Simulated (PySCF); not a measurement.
# Run report: C5H7BS, spin–spin coupling calculation

- system: C5H7BS, SMILES CBc1cccs1
- method: PBE0/STO-3G indirect spin-spin coupling, non-relativistic, gas phase (PySCF 2.14.0)

Some settings of this run were made unusual or wrong on purpose. The geometry comes from this level: GFN2-xTB.

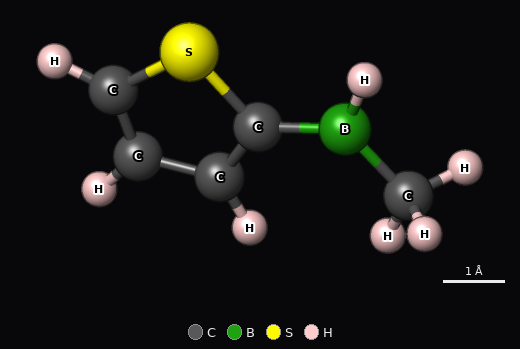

Fig. 1: The input geometry (ball-and-stick view, seen at a tilt). Bond lengths as drawn: B–C 1.53 to 1.57 Å, B–H 1.17 Å, C–C 1.36 to 1.40 Å, C–H 1.07 to 1.09 Å and C–S 1.71 to 1.75 Å.

### Input
```
{"job": {"kind": "j", "xc": "PBE0", "basis": "STO-3G", "scf": {"damp": 2.0, "max_cycle": 59}}, "charge": 0, "multiplicity": 1}
C     -2.457730    -0.321583     0.338342
B     -1.316318     0.554648     0.976191
C      0.155226     0.359061     0.613601
C      0.752230    -0.527750    -0.255093
C      2.148232    -0.413684    -0.338545
C      2.634477     0.569154     0.471918
S      1.393835     1.359728     1.341523
H     -2.115429    -1.135411    -0.294441
H     -3.108665     0.311180    -0.265427
H     -3.098433    -0.746512     1.110027
H     -1.598840     1.393687     1.746474
H      0.188845    -1.246486    -0.823259
H      2.766964    -1.028056    -0.968641
H      3.654929     0.871551     0.605188
```

The first line tells a small driver script what to run in PySCF; the rest is the geometry in Å.

Machine: 1 CPU thread, shared host.

Run as:
```bash
OMP_NUM_THREADS=1 python <driver script> task.json out
```

### The program's output
```
damping 2.00 in the first 6 cycles
final grid: 116600 points
cycle   1  E = -610.3356370279  dE =  9.024e-01  |g| = 2.430e-01  |ddm| = 5.093e+00
cycle   2  E = -610.1138146609  dE =  2.218e-01  |g| = 7.946e-01  |ddm| = 9.321e-01
cycle   3  E = -603.9657889645  dE =  6.148e+00  |g| = 3.256e+00  |ddm| = 4.426e+00
cycle   4  E = -562.7963148437  dE =  4.117e+01  |g| = 4.808e+00  |ddm| = 1.555e+01
cycle   5  E = -505.5300525413  dE =  5.727e+01  |g| = 3.548e+00  |ddm| = 9.841e+00
cycle   6  E = -556.1582408210  dE = -5.063e+01  |g| = 3.199e+00  |ddm| = 2.673e+01
cycle   7  E = -542.6623241887  dE =  1.350e+01  |g| = 3.286e+00  |ddm| = 2.577e+01
cycle   8  E = -609.7605729969  dE = -6.710e+01  |g| = 1.144e+00  |ddm| = 1.846e+01
cycle   9  E = -601.0397176583  dE =  8.721e+00  |g| = 3.285e+00  |ddm| = 7.084e+00
cycle  10  E = -601.6696216672  dE = -6.299e-01  |g| = 3.130e+00  |ddm| = 1.216e+00
cycle  11  E = -601.7636650624  dE = -9.404e-02  |g| = 3.124e+00  |ddm| = 1.678e-01
cycle  12  E = -602.0056749540  dE = -2.420e-01  |g| = 3.221e+00  |ddm| = 4.069e-01
cycle  13  E = -601.7548305414  dE =  2.508e-01  |g| = 3.100e+00  |ddm| = 6.066e-01
cycle  14  E = -602.1929766887  dE = -4.381e-01  |g| = 3.077e+00  |ddm| = 2.200e+00
cycle  15  E = -584.4159286987  dE =  1.778e+01  |g| = 4.191e+00  |ddm| = 1.100e+01
cycle  16  E = -608.2145014360  dE = -2.380e+01  |g| = 1.801e+00  |ddm| = 1.364e+01
cycle  17  E = -609.4510243953  dE = -1.237e+00  |g| = 1.518e+00  |ddm| = 4.375e+00
cycle  18  E = -610.2820440332  dE = -8.310e-01  |g| = 4.427e-01  |ddm| = 1.994e+00
cycle  19  E = -610.3340029404  dE = -5.196e-02  |g| = 2.612e-01  |ddm| = 7.548e-01
cycle  20  E = -610.3566686655  dE = -2.267e-02  |g| = 5.008e-02  |ddm| = 4.043e-01
cycle  21  E = -610.3574471935  dE = -7.785e-04  |g| = 2.344e-02  |ddm| = 9.085e-02
cycle  22  E = -610.3576303885  dE = -1.832e-04  |g| = 6.264e-03  |ddm| = 3.068e-02
cycle  23  E = -610.3576481818  dE = -1.779e-05  |g| = 1.392e-03  |ddm| = 1.271e-02
cycle  24  E = -610.3576487613  dE = -5.794e-07  |g| = 5.570e-04  |ddm| = 2.752e-03
cycle  25  E = -610.3576488643  dE = -1.030e-07  |g| = 1.036e-04  |ddm| = 8.776e-04
cycle  26  E = -610.3576488671  dE = -2.811e-09  |g| = 4.569e-05  |ddm| = 1.942e-04
cycle  27  E = -610.3576488678  dE = -7.553e-10  |g| = 1.278e-05  |ddm| = 8.921e-05
converged SCF energy = -610.3576488678

Indirect spin-spin couplings (Hz)
  i      j    bonds     total        FC       PSO       DSO        SD
  0 C    1 B    1     42.260    43.585    -1.839     0.171     0.343
  0 C    2 C    2      0.158     0.153    -0.029     0.033         -
  0 C    3 C    3      0.533     0.534    -0.023     0.022         -
  0 C    5 C    4     -0.221    -0.170     0.001    -0.052         -
  0 C    6 S    3      0.664     0.581     0.095    -0.012         -
  0 C    7 H    1    103.539   102.906    -0.028     0.660         -
  0 C    8 H    1     94.875    94.172     0.069     0.634         -
  0 C    9 H    1     97.202    96.531     0.047     0.625         -
  0 C   10 H    2     -0.386    -0.015    -0.200    -0.172         -
  0 C   12 H    5     -0.194    -0.050     0.031    -0.175         -
  0 C   13 H    5      0.223     0.434     0.034    -0.245         -
  1 B    2 C    1     53.998    56.308    -2.658     0.302     0.045
  1 B    3 C    2      1.755     0.797     0.422    -0.017     0.554
  1 B    4 C    3      1.412     1.422     0.159    -0.090    -0.080
  1 B    5 C    3      2.971     2.291     0.251    -0.102     0.532
  1 B    6 S    2      1.840     1.459     0.297     0.000     0.084
  1 B    7 H    2     -6.170    -5.534    -0.380    -0.300     0.044
  1 B    8 H    2     -3.683    -3.523    -0.086    -0.215     0.141
  1 B    9 H    2     -4.072    -3.758    -0.173    -0.248     0.106
  1 B   10 H    1    145.207   145.183    -1.504     0.842     0.686
  1 B   11 H    3      0.579     0.724    -0.066    -0.032    -0.046
  1 B   13 H    4     -0.522    -0.109     0.078    -0.475    -0.015
  2 C    3 C    1     41.532    47.192    -5.962     0.303         -
  2 C    4 C    2     -3.013    -2.892    -0.141     0.020         -
  2 C    5 C    2      4.039     4.553    -0.542     0.027         -
  2 C    6 S    1    -13.607    -8.528    -5.138     0.059         -
  2 C    7 H    3      2.583     2.513    -0.111     0.181         -
  2 C    8 H    3      0.666     0.741     0.037    -0.111         -
  2 C    9 H    3      1.806     1.913     0.053    -0.159         -
  2 C   10 H    2     -0.813    -0.488    -0.399     0.074         -
  2 C   11 H    2     -0.185     1.244    -1.201    -0.228         -
  2 C   12 H    3      5.189     5.759    -0.091    -0.479         -
  2 C   13 H    3      0.505     1.220    -0.194    -0.521         -
  3 C    4 C    1     42.404    46.641    -4.510     0.272         -
  3 C    5 C    2     -3.792    -3.713    -0.096     0.016         -
  3 C    6 S    2     -0.174     0.135    -0.310     0.001         -
  3 C    8 H    4      0.693     0.789     0.007    -0.103         -
  3 C    9 H    4      0.448     0.576     0.023    -0.151         -
  3 C   10 H    3      2.243     2.464     0.090    -0.311         -
  3 C   11 H    1    131.793   131.155    -0.507     1.145         -
  3 C   12 H    2     -1.776    -0.633    -0.815    -0.327         -
  3 C   13 H    3      6.121     6.768    -0.112    -0.536         -
  4 C    5 C    1     47.600    53.324    -5.997     0.272         -
  4 C    6 S    2     -0.437    -0.185    -0.249    -0.003         -
  4 C    8 H    5     -0.652    -0.490     0.025    -0.187         -
  4 C    9 H    5     -0.541    -0.364     0.028    -0.206         -
  4 C   10 H    4      0.275     0.548     0.022    -0.294         -
  4 C   11 H    2     -1.460    -0.359    -0.803    -0.297         -
  4 C   12 H    1    134.299   133.476    -0.266     1.090         -
  4 C   13 H    2     -3.051    -1.571    -1.063    -0.416         -
  5 C    6 S    1    -14.707    -8.508    -6.252     0.054         -
  5 C    7 H    5     -0.163     0.016    -0.011    -0.167         -
  5 C    8 H    5      0.655     0.861     0.005    -0.211         -
  5 C    9 H    5      0.461     0.675     0.007    -0.222         -
  5 C   10 H    4     -1.159    -0.916     0.072    -0.315         -
  5 C   11 H    3      6.693     7.302    -0.097    -0.512         -
  5 C   12 H    2     -2.728    -1.214    -1.157    -0.358         -
  5 C   13 H    1    140.475   140.233    -0.902     1.144         -
  6 S   10 H    3      0.293     0.235     0.030     0.028         -
  6 S   11 H    3      0.142     0.368    -0.088    -0.139         -
  6 S   12 H    3     -0.101     0.159    -0.116    -0.144         -
  6 S   13 H    2      1.912     3.253    -1.265    -0.075         -
  7 H    8 H    2    -14.544   -12.644     0.656    -2.557         -
  7 H    9 H    2    -13.393   -11.447     0.662    -2.608         -
  7 H   10 H    3      8.283    10.085     0.299    -2.102         -
  7 H   11 H    5      2.193     0.072    -0.481     2.601         -
  7 H   12 H    6     -0.235     0.028     0.065    -0.328         -
  7 H   13 H    6     -0.781    -0.022     0.122    -0.881         -
  8 H    9 H    2    -18.169   -16.348     0.669    -2.491         -
  8 H   10 H    3     -0.134     0.351     0.104    -0.589         -
  8 H   11 H    5     -0.582    -0.402     0.042    -0.223         -
  8 H   12 H    6     -0.477     0.135     0.134    -0.746         -
  8 H   13 H    6     -1.159    -0.388     0.129    -0.899         -
  9 H   10 H    3      1.073     1.457     0.043    -0.427         -
  9 H   11 H    5     -0.676    -0.310     0.098    -0.465         -
  9 H   12 H    6     -0.552     0.102     0.146    -0.800         -
  9 H   13 H    6     -1.040    -0.257     0.132    -0.915         -
 10 H   11 H    4     -0.990     0.056     0.195    -1.241         -
 10 H   12 H    5     -0.773     0.278     0.189    -1.240         -
 10 H   13 H    5     -0.654     0.446     0.124    -1.224         -
 11 H   12 H    3      2.092     2.802    -0.099    -0.611         -
 11 H   13 H    4     -1.554     0.265     0.226    -2.045         -
 12 H   13 H    3      2.904     3.886    -0.132    -0.850         -
```

### Outcome

| quantity | value |
| --- | --- |
| outcome | converged |
| total energy | −610.357649 hartree |
| HOMO | −5.06 eV |
| LUMO | 1.00 eV |
| dipole moment | 1.23 D |
| wall time | 7.4 s |
| peak memory | 0.43 GiB |

### What went wrong

Some settings of this run were drawn to be unusual or wrong. It converged; results that depend on the unusual settings are not reference values.

Hardware: one thread of Arm Neoverse V1. The machine was shared with other jobs.
